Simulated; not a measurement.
# CaZnF4: one candidate structure

Where does CaZnF4 go from the start given, zircon type (I4_1/amd, No. 141)?

Program: an electronic-structure code. Level of theory: DFT PBEsol, scalar-relativistic, plane waves, PAW. These are calculated values, not measurements.

1 further run of the same task is left out (set aside as unsound or not needed). Runs told in other sessions of the task aren't counted.

**1. The system as given**

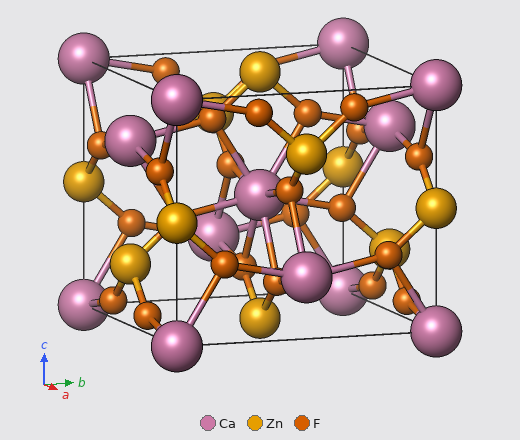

Start, viewed slightly off an axis; calcium pink, zinc amber, fluorine orange. Atoms on the faces are drawn again on the opposite ones. The cell drawn here is the conventional one.

Structure file:

```
Ca Zn F
1.0
    -3.58256    3.58256    3.24426
     3.58256   -3.58256    3.24426
     3.58256    3.58256   -3.24426
Ca Zn F
2 2 8
Direct
  0.75000 0.25000 0.50000
  0.00000 0.00000 0.00000
  0.25000 0.75000 0.50000
  0.50000 0.50000 0.00000
  0.13680 0.32110 0.81570
  0.07110 0.75540 0.68430
  0.50540 0.32110 0.18430
  0.07110 0.38680 0.31570
  0.61320 0.92890 0.68430
  0.67890 0.86320 0.18430
  0.24460 0.92890 0.31570
  0.67890 0.49460 0.81570
```

**2. Quick check of gap, pressure and forces**

Input file input.yaml:

```yaml
crystal:
  lattice:
    - [-3.582558654, 3.582558654, 3.2442582831]
    - [3.582558654, -3.582558654, 3.2442582831]
    - [3.582558654, 3.582558654, -3.2442582831]
  atoms:
    - { symbol: Ca, position: [0.75, 0.25, 0.5] }
    - { symbol: Ca, position: [0.0, 0.0, 0.0] }
    - { symbol: Zn, position: [0.25, 0.75, 0.5] }
    - { symbol: Zn, position: [0.5, 0.5, 0.0] }
    - { symbol: F, position: [0.1368, 0.3211, 0.8157] }
    - { symbol: F, position: [0.0711, 0.7554, 0.6843] }
    - { symbol: F, position: [0.5054, 0.3211, 0.1843] }
    - { symbol: F, position: [0.0711, 0.3868, 0.3157] }
    - { symbol: F, position: [0.6132, 0.9289, 0.6843] }
    - { symbol: F, position: [0.6789, 0.8632, 0.1843] }
    - { symbol: F, position: [0.2446, 0.9289, 0.3157] }
    - { symbol: F, position: [0.6789, 0.4946, 0.8157] }
basis:
  ecutwfc: 420
kpoints:
  mp_grid: { grid: [4, 4, 4] }
hamiltonian:
  xc: pbesol
scf:
  occupations: { method: gaussian, width: 0.1 }
  lower_state_search: "off"
output:
  forces: true
  stress: true
  eigenvalues: true
```

Started as:

```
> dft run input.yaml --threads 1 --pin off --max-ram 2560MiB --backend cpu --events-out ev --progress --plain --runs-dir out
```

The log of the run (excerpt; [...] marks lines left out):

```text
[...]
SCF converged after 7 iterations
Free energy (F): -16565.721211 eV
[...]
E sigma→0 (E₀):  -16565.721211 eV
Fermi energy:    5.404658 eV
[...]
--- Forces (eV/Å), atoms counted from 1 ---
  atom   1  Ca    -0.00000000    -0.00000000    -0.00000000
  atom   2  Ca     0.00000000    -0.00000000     0.00000000
  atom   3  Zn    -0.00000000    -0.00000000    -0.00000000
  atom   4  Zn     0.00000000     0.00000000     0.00000000
  atom   5  F      0.00000000    -2.21752199    -2.09716516
  atom   6  F      2.21752199     0.00000000    -2.09716516
  atom   7  F      0.00000000     2.21752199    -2.09716516
  atom   8  F     -2.21752199    -0.00000000    -2.09716516
[...]
--- Stress (GPa, compression-positive) ---
        9.173889       0.000000       0.000000
        0.000000       9.173889      -0.000000
        0.000000       0.000000      17.069456
  P = ⅓ Tr σ = 11.8057 GPa (118.057 kbar)
--- Band table (eV; the first three rows and the last of 13) ---
[...]
```

Run time: 5.8 s. Hardware: 1 thread of Intel Xeon Platinum 8375C at 2.90GHz (Ice Lake), shared host; peak memory 0.54 GiB.

Read-out: pressure 11.8 GPa, largest force 3.05 eV/Å, gap on this mesh 5.00 eV. Stress or forces are large, so a loose relaxation on a coarse mesh comes first.

(Part 1 of 3 ends here.)
